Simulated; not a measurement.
# Simulated STM of Cu(100)-p(2x2)-N, hollow site

What would an STM show on Cu(100)-p(2x2)-N, hollow site at several biases?

Program: an electronic-structure code. Level of theory: plane-wave DFT, PBE-D3(BJ), built-in PAW, in the first sound run; inputs show where later runs differ. Results are calculated unless marked as measured.

### Step 1. Starting point

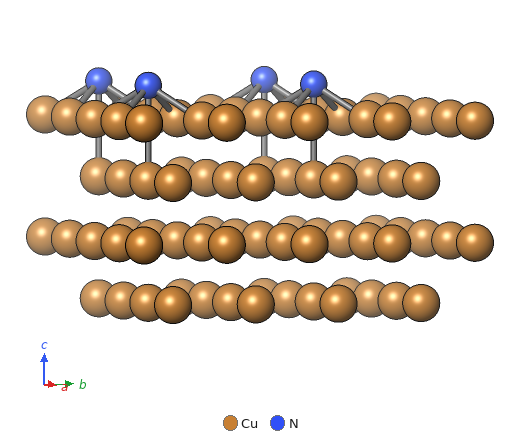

The cell as given, from the side, with the c axis up (copper orange, nitrogen blue). 2×2×1 cells are drawn. Bonds to atoms that aren't drawn are left out. Some periodic images of atoms are drawn too.

The cell holds 17 atoms: 16 Cu and 1 N. Cell: a = 5.105 Å, b = 5.105 Å, c = 23.429 Å, α = 90.0°, β = 90.0°, γ = 90.0°. Vacuum lies along c.

### Step 2. Relaxing the slab

The structure is relaxed first, because levels and dipoles at a surface follow the positions of the outer atoms.

The input, input.yaml:

```yaml
crystal:
  lattice:
    - [5.1053109602, 0.0, 0.0]
    - [0.0, 5.1053109602, 0.0]
    - [0.0, 0.0, 23.4287608199]
  atoms:
    - { symbol: Cu, position: [0.25, 0.25, 0.3628019452] }
    - { symbol: Cu, position: [0.25, 0.75, 0.3628019452] }
    - { symbol: Cu, position: [0.75, 0.25, 0.3628019452] }
    - { symbol: Cu, position: [0.75, 0.75, 0.3628019452] }
    - { symbol: Cu, position: [0.0, 0.0, 0.4398440054] }
    - { symbol: Cu, position: [0.0, 0.5, 0.4398440054] }
    - { symbol: Cu, position: [0.5, 0.0, 0.4398440054] }
    - { symbol: Cu, position: [0.5, 0.5, 0.4398440054] }
    - { symbol: Cu, position: [0.25, 0.25, 0.5168860655] }
    - { symbol: Cu, position: [0.25, 0.75, 0.5168860655] }
    - { symbol: Cu, position: [0.75, 0.25, 0.5168860655] }
    - { symbol: Cu, position: [0.75, 0.75, 0.5168860655] }
    - { symbol: Cu, position: [0.0, 0.0, 0.5939281256] }
    - { symbol: Cu, position: [0.0, 0.5, 0.5939281256] }
    - { symbol: Cu, position: [0.5, 0.0, 0.5939281256] }
    - { symbol: Cu, position: [0.5, 0.5, 0.5939281256] }
    - { symbol: "N", position: [0.25, 0.25, 0.6371980548] }
kpoints:
  mp_grid: { grid: [6, 6, 1] }
hamiltonian:
  xc: pbe
  dispersion: d3bj
scf:
  occupations: { method: fermi_dirac, width: 0.1 }
  convergence: { dr2_threshold: 1.0e-08 }
efield:
  axis: 3
  dipole_correction: true
  ramp_position: 0.97
  ramp_width: 0.06
relax:
  f_tol: 0.015
  max_steps: 90
  constraints: [{ sites: [0, 1, 2, 3, 4, 5, 6, 7] }]
output:
  write_potential: true
  write_density: true
  volumetric_format: npy
```

Run with:

```console
$ dft run input.yaml --threads 4 --pin off --max-ram 12288MiB --backend cpu --events-out ev --progress --plain --runs-dir out
```

Numbers of over 12 decimals in the logs are rounded to 6 here.

What it wrote:

```text
Engine: dft, x86_64-unknown-linux-gnu
Pseudopotentials: kind: paw
Pseudopotential: Cu, paw, valence charge 19, recommended cutoff 420 eV (normal), Cu.paw
Pseudopotential: N, paw, valence charge 5, recommended cutoff 420 eV (normal), N.paw
Functional definition: PBE
  parameter kappa = 0.804
  parameter beta = 0.066725
  exchange = pbe_x(kappa = kappa, mu = beta*pi^2/3)
  correlation = pbe_c(beta = beta)
Crystal: 17 atoms, lattice volume = 610.652 Å³
Basis set: ecut = 420 eV, 11887 PW (Γ), exchange–correlation on 72×72×320 points (8 copies of the dense FFT grid, shifted against one another)
Bands: 186, of which v1, the nominal top of the filled ones, is band 155 counted from 1 (154 counted from 0)
Symmetry: 8 space group operations
Space group: P4mm (ITA 99), of the structure as read, at distance tolerance 8.5e-5 Å
k-points: 10 of 36
Non-local potential: Cu, projectors of the file, l = 0: 3, l = 1: 2, l = 2: 3, l = 3: 1
Non-local potential: N, projectors of the file, l = 0: 2, l = 1: 2, l = 2: 1
PAW form: soft (Blöchl's): semilocal exchange-correlation on the pseudo side does not see the compensation charge
PAW one-centre angular grid: Cu, 590 points (default); XC on 64 Gauss nodes
PAW one-centre angular grid: N, 110 points (default); XC on 64 Gauss nodes
Initial density: superposition of atomic densities (neutral atoms: chi_scale 0, normalization atom), corrected by the library's trained network
Initial wavefunctions: pseudopotential atomic-orbital guess
Functional: x = pbe(κ = 0.804, μ = 0.219515), c = pbe(β = 0.066725)
SCF iter   1: F=—  HF=-106387.631971 eV  |F-HF|=—  |Δ(HF+E_count)|=         —  Δρ=2.26e-3  dr2=4.35e-2  ethr=1.77e-3  p=-0.162 e·Å  D=-4.79e-2 V/Å  ΔV_dip=1.12 eV  dr2_dipole=2.56e-3  V_vac-E_F(+/−)=5.55/4.43 eV  ⟨swp⟩=7.7  Hψ=7965  notcnv=0  defer=122
efield: sawtooth ramp at fractional position 0.9700 (set: `efield.ramp_position`, or a place that a band, a saddle search or an elastic batch's reference lends), width 0.0600; the density the first Hamiltonian is built on has a dipole p = -0.162 e·Å; the dipole correction subtracts the counter field D = -4.79e-2 V/Å, which shifts the + side's vacuum level by +1.12 eV against the − side's; the planar-averaged density in the ramp window peaks in size at 3.9e-5 e/Å³
preconditioner: auto → LDOS  [metal: Δε(μ)=0.095 eV  Ē_g=8.226 eV  σ=0.100 eV  W_gap=0.23  n_scr=130 (ndim 8)  ℏωp=20.2 eV  f_vac=0.631  D(μ)=4.87/eV (n_scr^D=8)  β→1.0]
SCF iter   2: F=—  HF=-106387.664976 eV  |F-HF|=—  |Δ(HF+E_count)|=   3.30e-2  Δρ=4.15e-3  dr2=7.90e-2  ethr=1.41e-5  p=-0.162 e·Å  D=-4.80e-2 V/Å  ΔV_dip=1.12 eV  dr2_dipole=2.96e-3  V_vac-E_F(+/−)=5.62/4.49 eV  ⟨swp⟩=3.0  Hψ=4544  notcnv=0  defer=173
SCF iter   3: F=—  HF=-106387.658635 eV  |F-HF|=—  |Δ(HF+E_count)|=   6.34e-3  Δρ=3.18e-3  dr2=3.48e-2  ethr=1.41e-5  p=-0.163 e·Å  D=-4.84e-2 V/Å  ΔV_dip=1.13 eV  dr2_dipole=8.23e-5  V_vac-E_F(+/−)=5.62/4.49 eV  ⟨swp⟩=2.0  Hψ=3338  notcnv=0  defer=173
SCF iter   4: F=—  HF=-106387.650486 eV  |F-HF|=—  |Δ(HF+E_count)|=   8.15e-3  Δρ=3.66e-4  dr2=7.31e-4  ethr=1.13e-5  p=-0.164 e·Å  D=-4.87e-2 V/Å  ΔV_dip=1.14 eV  dr2_dipole=3.87e-6  V_vac-E_F(+/−)=5.60/4.46 eV  ⟨swp⟩=2.0  Hψ=3221  notcnv=0  defer=173
SCF iter   5: F=—  HF=-106387.650365 eV  |F-HF|=—  |Δ(HF+E_count)|=   1.21e-4  Δρ=2.59e-4  dr2=2.95e-4  ethr=2.37e-7  p=-0.165 e·Å  D=-4.88e-2 V/Å  ΔV_dip=1.14 eV  dr2_dipole=1.63e-5  V_vac-E_F(+/−)=5.61/4.46 eV  ⟨swp⟩=3.0  Hψ=3558  notcnv=0  defer=173
SCF iter   6: F=—  HF=-106387.650339 eV  |F-HF|=—  |Δ(HF+E_count)|=   2.57e-5  Δρ=8.13e-5  dr2=3.33e-5  ethr=9.55e-8  p=-0.164 e·Å  D=-4.87e-2 V/Å  ΔV_dip=1.14 eV  dr2_dipole=1.04e-6  V_vac-E_F(+/−)=5.61/4.47 eV  ⟨swp⟩=2.0  Hψ=2554  notcnv=0  defer=173
SCF iter   7: F=—  HF=-106387.650330 eV  |F-HF|=—  |Δ(HF+E_count)|=   9.01e-6  Δρ=6.14e-5  dr2=1.81e-5  ethr=1.08e-8  p=-0.164 e·Å  D=-4.87e-2 V/Å  ΔV_dip=1.14 eV  dr2_dipole=7.21e-7  V_vac-E_F(+/−)=5.61/4.47 eV  ⟨swp⟩=2.8  Hψ=2963  notcnv=0  defer=173
SCF iter   8: F=—  HF=-106387.650453 eV  |F-HF|=—  |Δ(HF+E_count)|=   1.23e-4  Δρ=2.61e-5  dr2=3.89e-6  ethr=5.87e-9  p=-0.164 e·Å  D=-4.87e-2 V/Å  ΔV_dip=1.14 eV  dr2_dipole=2.90e-7  V_vac-E_F(+/−)=5.61/4.47 eV  ⟨swp⟩=1.9  Hψ=2330  notcnv=0  defer=173
SCF iter   9: F=—  HF=-106387.650454 eV  |F-HF|=—  |Δ(HF+E_count)|=   1.04e-6  Δρ=7.88e-6  dr2=3.18e-7  ethr=1.26e-9  p=-0.164 e·Å  D=-4.87e-2 V/Å  ΔV_dip=1.14 eV  dr2_dipole=1.93e-8  V_vac-E_F(+/−)=5.61/4.47 eV  ⟨swp⟩=2.0  Hψ=2606  notcnv=0  defer=173
SCF iter  10: F=—  HF=-106387.650455 eV  |F-HF|=—  |Δ(HF+E_count)|=   5.34e-7  Δρ=3.09e-6  dr2=4.05e-8  ethr=1.03e-10  p=-0.164 e·Å  D=-4.87e-2 V/Å  ΔV_dip=1.14 eV  dr2_dipole=3.90e-10  V_vac-E_F(+/−)=5.61/4.47 eV  ⟨swp⟩=2.0  Hψ=2579  notcnv=0  defer=173
SCF iter  11: F=-106387.650455 eV  HF=-106387.650455 eV  |F-HF|=1.10e-7  |Δ(HF+E_count)|=   2.02e-7  Δρ=1.09e-6  dr2=4.79e-9  ethr=3.24e-12  p=-0.164 e·Å  D=-4.87e-2 V/Å  ΔV_dip=1.14 eV  dr2_dipole=1.01e-10  V_vac-E_F(+/−)=5.61/4.47 eV  ⟨swp⟩=9.3  Hψ=12478  notcnv=0
SCF 1 converged in 11 iterations: F = -106387.650455 eV  dr2 = 4.79e-9
  greatest PAW one-centre occupation: 1.000 electrons in one spin orbital (limit 2), on the Cu atom at site 3 (counted from 0), in its partial waves of l = 0
relax step   1: F+E_penalty+E_count = -106387.65045533 eV  Δ(F+E_penalty+E_count) = +0.000e0 eV  max|allowed force component| = 2.530e0 eV/Å  Δτ_max = 0.0000 Å  (11 SCF iters, accepted)
Initial density: handed on by an earlier stage of this run
Initial wavefunctions: those handed on with the density
iter 1 solved again at ethr=4.99e-5 eV; its pass at ethr=3.10e-3 eV (dr2=1.54e-1 eV) is discarded
SCF iter   1: F=—  HF=-106387.993259 eV  |F-HF|=—  |Δ(HF+E_count)|=         —  Δρ=5.92e-3  dr2=1.53e-1  ethr=4.99e-5  p=-0.164 e·Å  D=-4.87e-2 V/Å  ΔV_dip=1.14 eV  dr2_dipole=3.88e-4  V_vac-E_F(+/−)=5.61/4.47 eV  ⟨swp⟩=2.0  Hψ=6837  notcnv=0  defer=178
efield: sawtooth ramp at fractional position 0.9700 (set: `efield.ramp_position`, or a place that a band, a saddle search or an elastic batch's reference lends), width 0.0600; the density the first Hamiltonian is built on has a dipole p = -0.164 e·Å; the dipole correction subtracts the counter field D = -4.87e-2 V/Å, which shifts the + side's vacuum level by +1.14 eV against the − side's; the planar-averaged density in the ramp window peaks in size at 1.7e-5 e/Å³
preconditioner: auto → LDOS  [metal: Δε(μ)=0.135 eV  Ē_g=8.299 eV  σ=0.100 eV  W_gap=0.32  n_scr=130 (ndim 8)  ℏωp=20.2 eV  f_vac=0.634  D(μ)=4.61/eV (n_scr^D=8)  β→1.0]
[...]
efield: sawtooth ramp at fractional position 0.9700 (set: `efield.ramp_position`, or a place that a band, a saddle search or an elastic batch's reference lends), width 0.0600; the density the first Hamiltonian is built on has a dipole p = -0.064 e·Å; the dipole correction subtracts the counter field D = -1.91e-2 V/Å, which shifts the + side's vacuum level by +0.45 eV against the − side's; the planar-averaged density in the ramp window peaks in size at 1.5e-5 e/Å³
preconditioner: auto → LDOS  [metal: Δε(μ)=0.147 eV  Ē_g=8.314 eV  σ=0.100 eV  W_gap=0.34  n_scr=130 (ndim 8)  ℏωp=20.2 eV  f_vac=0.637  D(μ)=4.67/eV (n_scr^D=8)  β→1.0]
SCF iter   2: F=—  HF=-106388.250584 eV  |F-HF|=—  |Δ(HF+E_count)|=   5.24e-4  Δρ=5.92e-4  dr2=1.59e-3  ethr=7.32e-7  p=-0.063 e·Å  D=-1.85e-2 V/Å  ΔV_dip=0.43 eV  dr2_dipole=5.32e-5  V_vac-E_F(+/−)=4.93/4.50 eV  ⟨swp⟩=2.0  Hψ=3694  notcnv=0  defer=177
SCF iter   3: F=—  HF=-106388.250593 eV  |F-HF|=—  |Δ(HF+E_count)|=   9.05e-6  Δρ=7.06e-4  dr2=1.98e-3  ethr=5.13e-7  p=-0.066 e·Å  D=-1.97e-2 V/Å  ΔV_dip=0.46 eV  dr2_dipole=2.91e-5  V_vac-E_F(+/−)=4.96/4.50 eV  ⟨swp⟩=2.5  Hψ=3281  notcnv=0  defer=177
SCF iter   4: F=—  HF=-106388.250284 eV  |F-HF|=—  |Δ(HF+E_count)|=   3.08e-4  Δρ=2.70e-4  dr2=3.07e-4  ethr=5.13e-7  p=-0.066 e·Å  D=-1.95e-2 V/Å  ΔV_dip=0.46 eV  dr2_dipole=5.83e-11  V_vac-E_F(+/−)=4.96/4.50 eV  ⟨swp⟩=2.0  Hψ=2515  notcnv=0  defer=177
SCF iter   5: F=—  HF=-106388.250218 eV  |F-HF|=—  |Δ(HF+E_count)|=   6.65e-5  Δρ=8.32e-5  dr2=2.61e-5  ethr=9.93e-8  p=-0.065 e·Å  D=-1.93e-2 V/Å  ΔV_dip=0.45 eV  dr2_dipole=1.87e-8  V_vac-E_F(+/−)=4.95/4.50 eV  ⟨swp⟩=2.1  Hψ=2581  notcnv=0  defer=177
SCF iter   6: F=—  HF=-106388.250305 eV  |F-HF|=—  |Δ(HF+E_count)|=   8.69e-5  Δρ=1.44e-5  dr2=8.56e-7  ethr=8.43e-9  p=-0.065 e·Å  D=-1.92e-2 V/Å  ΔV_dip=0.45 eV  dr2_dipole=2.65e-10  V_vac-E_F(+/−)=4.95/4.50 eV  ⟨swp⟩=2.0  Hψ=3033  notcnv=0  defer=177
SCF iter   7: F=—  HF=-106388.250307 eV  |F-HF|=—  |Δ(HF+E_count)|=   2.01e-6  Δρ=7.81e-6  dr2=3.12e-7  ethr=2.77e-10  p=-0.065 e·Å  D=-1.92e-2 V/Å  ΔV_dip=0.45 eV  dr2_dipole=3.74e-8  V_vac-E_F(+/−)=4.95/4.50 eV  ⟨swp⟩=3.0  Hψ=3488  notcnv=0  defer=177
SCF iter   8: F=—  HF=-106388.250307 eV  |F-HF|=—  |Δ(HF+E_count)|=   4.63e-7  Δρ=4.34e-6  dr2=9.51e-8  ethr=1.01e-10  p=-0.065 e·Å  D=-1.92e-2 V/Å  ΔV_dip=0.45 eV  dr2_dipole=1.14e-8  V_vac-E_F(+/−)=4.95/4.50 eV  ⟨swp⟩=2.0  Hψ=2387  notcnv=0  defer=177
SCF iter   9: F=-106388.250307 eV  HF=-106388.250307 eV  |F-HF|=2.33e-8  |Δ(HF+E_count)|=   1.56e-7  Δρ=1.24e-6  dr2=8.47e-9  ethr=3.24e-12  p=-0.065 e·Å  D=-1.92e-2 V/Å  ΔV_dip=0.45 eV  dr2_dipole=6.34e-10  V_vac-E_F(+/−)=4.95/4.50 eV  ⟨swp⟩=8.1  Hψ=13376  notcnv=0
SCF 6 converged in 9 iterations: F = -106388.250307 eV  dr2 = 8.47e-9
relax step   6: F+E_penalty+E_count = -106388.25030750 eV  Δ(F+E_penalty+E_count) = -1.315e-3 eV  max|allowed force component| = 6.277e-3 eV/Å  Δτ_max = 0.0117 Å  (9 SCF iters, accepted)
NSCF: frozen V_eff on 10 k-points
the band table was solved once a step of the walk had ended and its energy, with any forces and stress, was formed, with the checks that follow a solve (9007 applications of the Hamiltonian). They found nothing against the state; the energy, forces and stress were not computed again (output.eigenvalues in the input reference)
WARN: The output density's exchange-correlation potential varies sharply where the density is thin. Do not read a vacuum level from v_tot or v_xc, or from such a field of the output density. On a cell that repeats whose density bears no net charge and no dipole along the vacuum's axis use v_es (v_loc + v_h of the components); under efield.dipole_correction with no amplitude use v_es + v_field, which holds any externa [...]
SCF converged after 9 iterations
Free energy (F): -106388.250307 eV
Harris-Foulkes:  -106388.250307 eV  (|F-HF|=2.33e-8)
Internal energy: -106388.085984 eV  (E = F + TS)
E sigma→0 (E₀):  -106388.168146 eV
Entropy (-TS):   -0.164323 eV (-9.666 meV/atom)
Fermi energy:    2.118697 eV
Dipole field:    D = -0.019175 V/Å  (p = -0.064711 e·Å, saw-weighted, corrected)
Work function:   Φ+ = 4.9487 eV   Φ− = 4.4995 eV
Levels:          The Fermi level and band energies are counted from a zero that moves with the ramp; work functions are not
--- Per-component energies (eV) ---
  E_band       = -10200.680123
  E_kinetic    = 4920.584927
  E_local      = -693681.747399  (includes V_loc(G=0)·N_el)
  E_nonlocal   = 6302.732581
  E_hartree    = 340724.840743
  E_xc         = -1483.299715
  E_vxc        = -1912.108750  (∫ρ·V_xc dr)
  E_paw        = -26748.680993  (= ΣΔE_a)
  E_vpaw       = -7277.076467  (= ΣTr[D̂ρ^β])
  E_aug_tail   = 0.004589  (compensation charges beyond the density's cutoff)
  E_efield     = 0.000620  (sawtooth field / dipole correction)
  E_vefield    = -2.771263  (∫n·V_field dr)
  E_ewald      = 263584.237044
  E_disp       = -6.758383  (pairwise vdW)
  E_smearing   = -0.164323  (= −TS)
  E_closure    = 0.000000  (closes the sum)
  Σ components = -106388.250307   (vs F -106388.250307, Δ=0.00e0)
--- Forces (eV/Å), atoms counted from 1 ---
  atom   1  Cu     0.00000000     0.00000000     0.25894033
  atom   2  Cu     0.00000000     0.00000000     0.25512826
  atom   3  Cu     0.00000000     0.00000000     0.25512826
  atom   4  Cu    -0.00000000     0.00000000     0.26305581
  atom   5  Cu    -0.03509455    -0.03509455    -0.26103500
  atom   6  Cu    -0.03509455     0.03509455    -0.26103500
  atom   7  Cu     0.03509455    -0.03509455    -0.26103500
  atom   8  Cu     0.03509455     0.03509455    -0.26103500
  atom   9  Cu     0.00000000     0.00000000    -0.00412733
  atom  10  Cu     0.00000000     0.00000000     0.00627671
  atom  11  Cu     0.00000000     0.00000000     0.00627671
  atom  12  Cu     0.00000000     0.00000000    -0.00611364
  atom  13  Cu    -0.00015264    -0.00015264     0.00196437
  atom  14  Cu    -0.00015264     0.00015264     0.00196437
  atom  15  Cu     0.00015264    -0.00015264     0.00196437
  atom  16  Cu     0.00015264     0.00015264     0.00196437
  atom  17  N      0.00000000     0.00000000     0.00161620
  max |Σ_I F_I| component: 1.01e-4 eV/Å
--- Band table (eV; the first three rows and the last of 10) ---
  k-point 0: bands = [... 151 lower, 1.7631, 1.8225, 1.8225, 1.8612, 1.9710, 2.0888, 2.0888, 2.3741, ... 27 higher]
  k-point 1: bands = [... 151 lower, 1.3455, 1.4984, 2.0112, 2.0590, 2.3720, 2.4771, 2.6240, 3.3359, ... 27 higher]
  k-point 2: bands = [... 151 lower, 1.4775, 1.5341, 2.3136, 2.4344, 2.4797, 3.0812, 3.1344, 3.7176, ... 27 higher]
  k-point 9: bands = [... 151 lower, 0.9162, 1.2711, 1.8817, 1.8817, 2.2827, 2.3452, 3.7607, 3.7607, ... 27 higher]
--- Relaxed structure (6 steps of the walk, 6 accepted, 0 SCFs on fresh bases) ---
  F+E_penalty+E_count = -106388.25030750 eV   max|allowed force component| = 6.277e-3 eV/Å
  atoms:
    - { symbol: Cu, position: [0.25, 0.25, 0.362802] }
    - { symbol: Cu, position: [0.25, 0.75, 0.362802] }
    - { symbol: Cu, position: [0.75, 0.25, 0.362802] }
    - { symbol: Cu, position: [0.75, 0.75, 0.362802] }
    - { symbol: Cu, position: [0.0, 0.0, 0.4398440054] }
    - { symbol: Cu, position: [0.0, 0.5, 0.4398440054] }
    - { symbol: Cu, position: [0.5, 0.0, 0.4398440054] }
    - { symbol: Cu, position: [0.5, 0.5, 0.4398440054] }
    - { symbol: Cu, position: [0.25, 0.25, 0.515077] }
    - { symbol: Cu, position: [0.25, 0.75, 0.515096] }
    - { symbol: Cu, position: [0.75, 0.25, 0.515096] }
    - { symbol: Cu, position: [0.75, 0.75, 0.517644] }
    - { symbol: Cu, position: [-0.00564564, -0.00564564, 0.592981] }
    - { symbol: Cu, position: [-0.00564564, 0.505646, 0.592981] }
    - { symbol: Cu, position: [0.505646, -0.00564564, 0.592981] }
    - { symbol: Cu, position: [0.505646, 0.505646, 0.592981] }
    - { symbol: N, position: [0.25, 0.25, 0.613134] }
```

Wall time 1.9 min (4 threads of Intel Xeon Platinum 8559C (Emerald Rapids), shared host); peak memory 2.7 GiB.

This run has no spin polarisation although its electron count is odd.

Relaxation path:

```tsv
step	energy less that of the first step (eV)	largest force component (eV/Å)
1	0.0000	2.5304
2	-0.3072	1.7532
3	-0.5482	0.4604
4	-0.5842	0.1949
5	-0.5985	0.0741
6	-0.5999	0.0063
```

The run keeps the 8 symmetry operations that it works with, so distortions that break them were not tested.

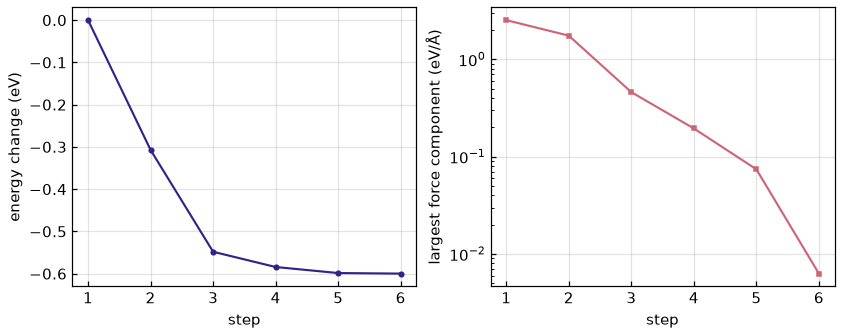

Energy and largest force along the relaxation.

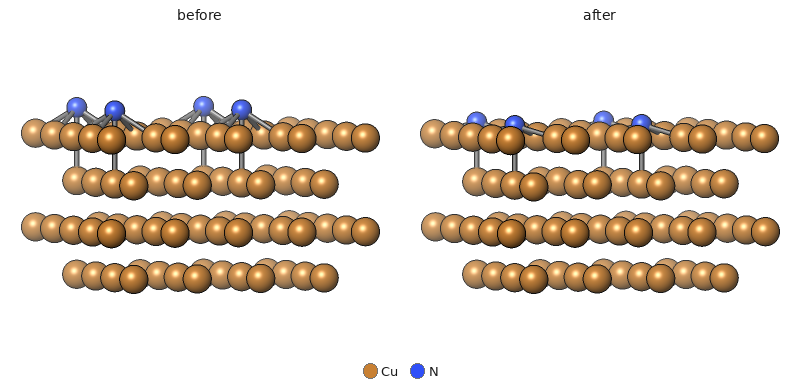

Before and after, at one scale. Bonds to atoms that aren't drawn are left out.

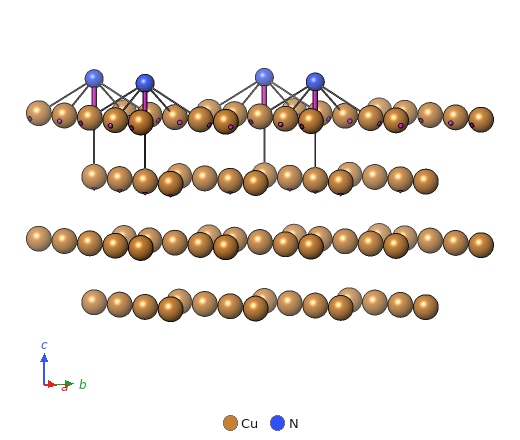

Displacements in the relaxation, exaggerated; the longest in the cell stands for 0.56 Å. Bonds to atoms that aren't drawn are left out. 2×2×1 cells are drawn. Some periodic images of atoms are drawn too.

The atoms that moved most (Å):

```tsv
atom	dx	dy	dz	length
N17	0.000	0.000	-0.564	0.564
Cu16	0.029	0.029	-0.022	0.046
Cu15	0.029	-0.029	-0.022	0.046
Cu14	-0.029	0.029	-0.022	0.046
Cu13	-0.029	-0.029	-0.022	0.046
Cu9	0.000	0.000	-0.042	0.042
Cu11	0.000	0.000	-0.042	0.042
Cu10	0.000	0.000	-0.042	0.042
```

Final coordinates:

```cif
data_structure
_symmetry_space_group_name_H-M 'P 1'
_symmetry_Int_Tables_number 1
_cell_length_a 5.1053
_cell_length_b 5.1053
_cell_length_c 23.4288
_cell_angle_alpha 90.000
_cell_angle_beta 90.000
_cell_angle_gamma 90.000
_cell_volume 610.65
loop_
_atom_site_label
_atom_site_type_symbol
_atom_site_fract_x
_atom_site_fract_y
_atom_site_fract_z
_atom_site_occupancy
Cu1 Cu 0.25000 0.25000 0.36280 1
Cu2 Cu 0.25000 0.75000 0.36280 1
Cu3 Cu 0.75000 0.25000 0.36280 1
Cu4 Cu 0.75000 0.75000 0.36280 1
Cu5 Cu 0.00000 0.00000 0.43984 1
Cu6 Cu 0.00000 0.50000 0.43984 1
Cu7 Cu 0.50000 0.00000 0.43984 1
Cu8 Cu 0.50000 0.50000 0.43984 1
Cu9 Cu 0.25000 0.25000 0.51508 1
Cu10 Cu 0.25000 0.75000 0.51510 1
Cu11 Cu 0.75000 0.25000 0.51510 1
Cu12 Cu 0.75000 0.75000 0.51764 1
Cu13 Cu 0.99435 0.99435 0.59298 1
Cu14 Cu 0.99435 0.50565 0.59298 1
Cu15 Cu 0.50565 0.99435 0.59298 1
Cu16 Cu 0.50565 0.50565 0.59298 1
N17 N 0.25000 0.25000 0.61313 1
```

Numbers from this step:

- energy at zero smearing: -106388.1681 eV
- work function, upper face: 4.949 eV
- work function, lower face: 4.499 eV
- dipole along the normal: -0.06471 e·Å
- step between the vacuum levels: 0.4493 eV

The relaxation took 6 steps and lowered the energy by 0.60 eV; the largest force on the free atoms ends at 0.0063 eV/Å.

The work function of the upper face is 4.95 eV.

[end of part 1 of 3]

[Logs are printed without paths, hosts, clocks, repeated set-up lines and the standing remarks that a program may print on its own settings, such as how far it seeks lower states.]

[Hosts, paths, dates, database ids (printed as entryN), source tags and the programs' standing remarks are cut or masked in the printed files.]
